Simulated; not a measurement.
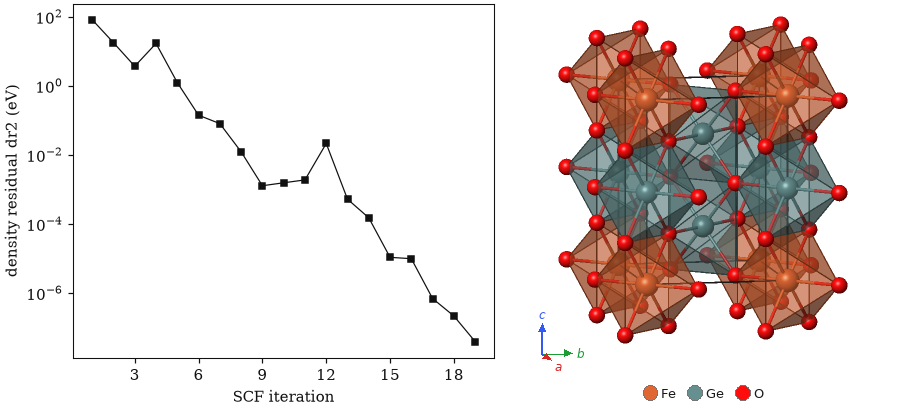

Beside the plot: the structure.

Convergence history. SCF iterations of a calculation: density residual dr2. FeGe₃O₈ (defect cell, 12 atoms in the cell); DFT, PBE+U, PAW, plane waves, scalar-relativistic; cutoff 420 eV, 3×3×2 k-mesh, Fermi–Dirac smearing of 0.02 eV, collinear spins, U = 2.5 eV on Fe d. Setting under test: the moments of the best typed start, symmetry off, no search for lower states. dr2 is the charge part; the magnetisation has a residual of its own.

Converged, in 19 iterations. The residual falls unevenly and jumps up by a factor of two or more twice on the way down. The program keeps the magnetisation out of the quasi-Newton mixer until iteration 9 and then restarts the mixer with it. From the first spectrum the program read the system as a metal and chose the Kerker preconditioner. The residual starts near 80 and ends near 4 × 10⁻⁸ eV.

Timing: the run behind this (12 atoms in its input) needed 9.4 s (wall time) on 4 threads of Arm Neoverse V2, with a peak memory of 0.53 GiB. The host was shared, and the program was a development build.
